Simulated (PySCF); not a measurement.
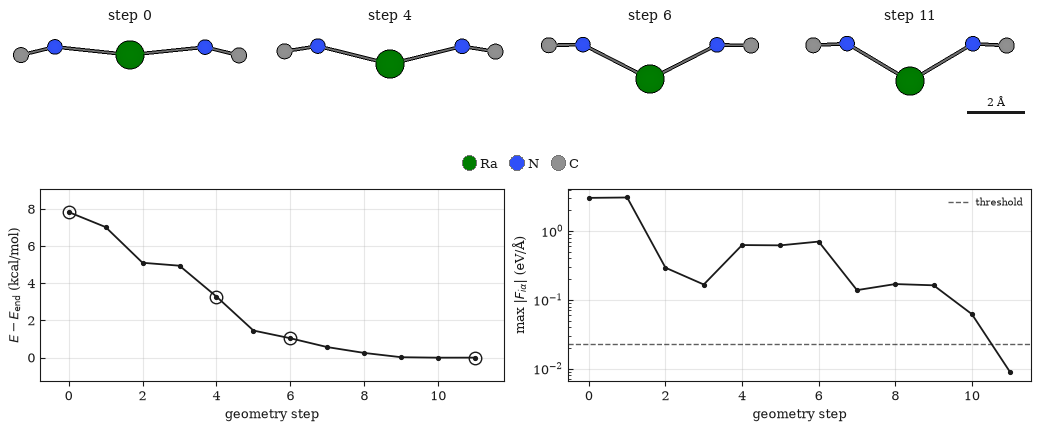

Frames of a relaxation of RaC2N2, marked on the history of the run. A ball-and-stick model, seen face on.

The start is a saddle point found before, displaced along its imaginary mode.

All numbers below come from RKS PBE, Ra CRENBL with ECP78, N def2-SVP, C def2-SVP; non-relativistic Hamiltonian with scalar-relativistic core potentials; density fitting in PySCF 2.14.0. Set-up: symmetry kept (C2v).

Question: Describe the path.

Answer: The atom that moves furthest after the best rigid fit is the Ra atom (0.93 Å). By element the largest moves are Ra 0.93 Å, C 0.55 Å, N 0.45 Å. Among the contacts that change: N–Ra 2.659 → 2.577 Å, C–N 1.229 → 1.194 Å. Among the angles between lasting bonds that change: N–Ra–N 168.1° → 118.4°, Ra–N–C 160.4° → 146.3°. The energy falls by 7.84 kcal/mol in 11 geometry steps. The largest force component goes from 3 to 0.0089 eV/Å. Cost: 26 s on 2 threads of Arm Neoverse V1, on a shared host, peak memory 0.75 GiB. From step 0 to 4: the Ra atom moves most (0.32 Å), energy −4.55 kcal/mol. From step 4 to 6: the Ra atom moves most (0.53 Å), energy −2.24 kcal/mol. From step 6 to 11: N and C atoms move most (0.15 Å), energy −1.04 kcal/mol.
